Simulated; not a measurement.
## Frequency calculation, with input and output: BSiN2H5

System: BSiN2H5, SMILES N[SiH]1BN1.
Method: B3LYP/6-31G*, RKS.

The geometry was optimised with B3LYP/6-31G*. Figures and captions count atoms from 1; the log counts them from 0 in places.

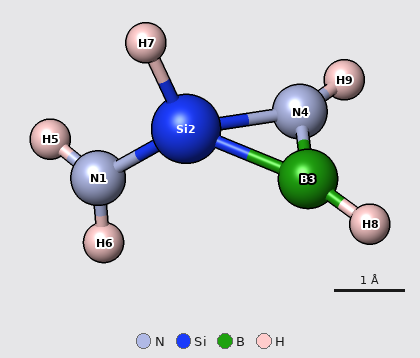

Fig. 1: The input geometry (ball-and-stick view, seen at a tilt; atoms are numbered from 1 in the order of the input).

The input:
```yaml
crystal:
  periodic: [false, false, false]
  atoms:
    - symbol: "N"
      position_ang: [-0.654019, 1.610541, 0.262059]
    - symbol: Si
      position_ang: [0.251532, 0.175127, 0.551115]
    - symbol: B
      position_ang: [-0.234435, -1.634818, 0.090680]
    - symbol: "N"
      position_ang: [0.663121, -0.980158, -0.744258]
    - symbol: H
      position_ang: [-0.205580, 2.508138, 0.127840]
    - symbol: H
      position_ang: [-1.585770, 1.586567, -0.131113]
    - symbol: H
      position_ang: [1.442089, 0.614810, 1.319444]
    - symbol: H
      position_ang: [-0.750761, -2.707925, 0.105052]
    - symbol: H
      position_ang: [1.162322, -1.218580, -1.598018]
basis:
  gaussian:
    orbitals: "6-31G*"
phonons:
  temperatures: {t_min: 298.15, t_max: 298.15, t_step: 1}
hamiltonian:
  xc: {name: B3LYP}
```

Machine: 1 thread of Arm Neoverse V2, 24 GiB of memory available, shared host.

Launched with:
```bash
dft run run.yaml --threads 1 --pin off --max-ram 3480MiB --events-out events.jsonl --progress --plain --runs-dir runs
```

Output:
```
Functional definition: B3LYP
  name "B3LYP"
  parameter a0 = 0.2
  parameter ax = 0.72
  parameter ac = 0.81
  exchange = (1 - a0 - ax)*slater_x + ax*b88_x + a0*exact_x
  correlation = (1 - ac)*vwn_rpa_c + ac*lyp_c
827 factors; integrals over basis functions are off by at most 4.0e-4 eV
mean field evaluation 1: about -11605.4234 eV, gradient 7.3e1 eV
mean field evaluation 2: about -11588.5013 eV, gradient 1.1e2 eV
mean field evaluation 4: about -11615.8567 eV, gradient 7.3e0 eV
mean field evaluation 8: about -11615.9844 eV, gradient 3.9e-1 eV
mean field evaluation 16: about -11615.9849 eV, gradient 2.0e-5 eV
mean field -11615.98488689 eV, -426.8795709958 hartree, gradient 2.0e-5 eV, S^2 0.000000; 0 other end points of the search recorded, 0 dependent functions left out
the calculation of the forces begins
reference -11615.98511268 eV, -426.8795792934 hartree; 19, 19 occupied and 55, 55 virtual orbitals, 827 factors
these checks for a lower state are left out or cut short: stability, starts, cluster_reference, orbital_swaps, neighbouring_geometries, increment
827 factors; integrals over basis functions are off by at most 3.9e-4 eV
mean field -11615.98469876 eV, -426.8795640823 hartree, gradient 2.5e-6 eV, S^2 0.000000; 0 other end points of the search recorded, 0 dependent functions left out
[... from here on the field's lines of each further geometry are left out, up to the last ...]
the calculation of the forces begins
reference -11615.98501703 eV, -426.8795757786 hartree; 19, 19 occupied and 55, 55 virtual orbitals, 827 factors
these checks for a lower state are left out or cut short: stability, starts, cluster_reference, orbital_swaps, neighbouring_geometries, increment
827 factors; integrals over basis functions are off by at most 4.0e-4 eV
mean field -11615.98479282 eV, -426.8795675388 hartree, gradient 1.8e-6 eV, S^2 0.000000; 0 other end points of the search recorded, 0 dependent functions left out
the calculation of the forces begins
reference -11615.98501859 eV, -426.8795758356 hartree; 19, 19 occupied and 55, 55 virtual orbitals, 827 factors
Total energy: -11615.98511268 eV, -426.8795792934 hartree
Atom 0 at    -0.654019     1.610541     0.262059 Å, force     0.000244     0.001045    -0.000034 eV/Å
Atom 1 at     0.251532     0.175127     0.551115 Å, force    -0.000109    -0.000651    -0.000228 eV/Å
Atom 2 at    -0.234435    -1.634818     0.090680 Å, force    -0.000546    -0.001410     0.000268 eV/Å
Atom 3 at     0.663121    -0.980158    -0.744258 Å, force     0.000017     0.001329     0.000271 eV/Å
Atom 4 at    -0.205580     2.508138     0.127840 Å, force     0.000004    -0.000464     0.000153 eV/Å
Atom 5 at    -1.585770     1.586567    -0.131113 Å, force     0.000149    -0.000506    -0.000025 eV/Å
Atom 6 at     1.442089     0.614810     1.319444 Å, force    -0.000117     0.000240    -0.000174 eV/Å
Atom 7 at    -0.750761    -2.707925     0.105052 Å, force     0.000285     0.000798    -0.000061 eV/Å
Atom 8 at     1.162322    -1.218580    -1.598018 Å, force     0.000072    -0.000382    -0.000172 eV/Å
Dipole moment:     0.031229     0.274172    -0.355725 e Å
Vibrations: 231.54 264.18 298.72 341.04 544.43 613.17 636.61 678.87 803.42 855.66 865.99 905.70 958.61 1069.50 1342.54 1614.96 2256.28 2704.91 3505.21 3571.58 3670.26 cm⁻¹, zero-point energy 1.719237 eV
```

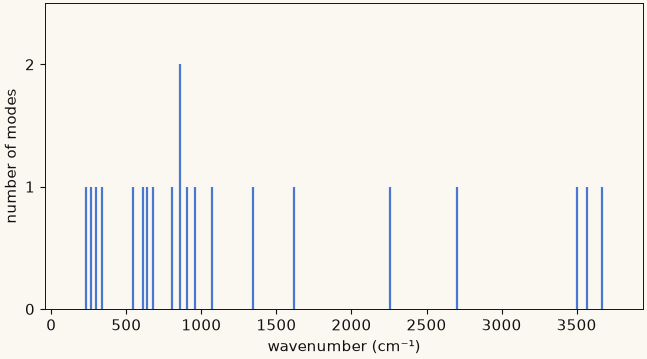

Fig. 2: Harmonic vibrational wavenumbers from the force constants; neighbouring modes closer than 16 cm⁻¹ are counted in one stick. 21 modes from 232 to 3670 cm⁻¹, none imaginary.

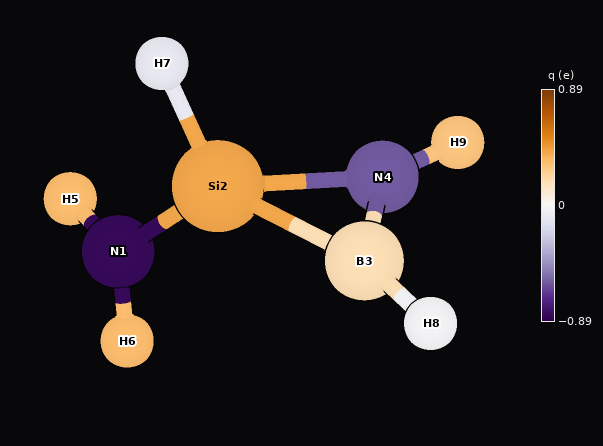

Fig. 3: Mulliken charges, as the colour of each atom (ball-and-stick view, seen at a tilt; atoms are numbered from 1 in the order of the input; Mulliken charges depend strongly on the basis). By element: N −0.84 to −0.59, Si +0.41, B +0.17 and H −0.08 to +0.33 e.

Summary:

```csv
quantity,value
outcome,converged
total energy,−426.879579 hartree
basis functions,74
largest force,0.002 eV/Å
zero-point energy,0.063181 hartree
dipole moment,2.16 D
"wavenumbers, lowest and highest",232 and 3670 cm⁻¹
wall time,1.8 min
peak memory,0.14 GiB
```
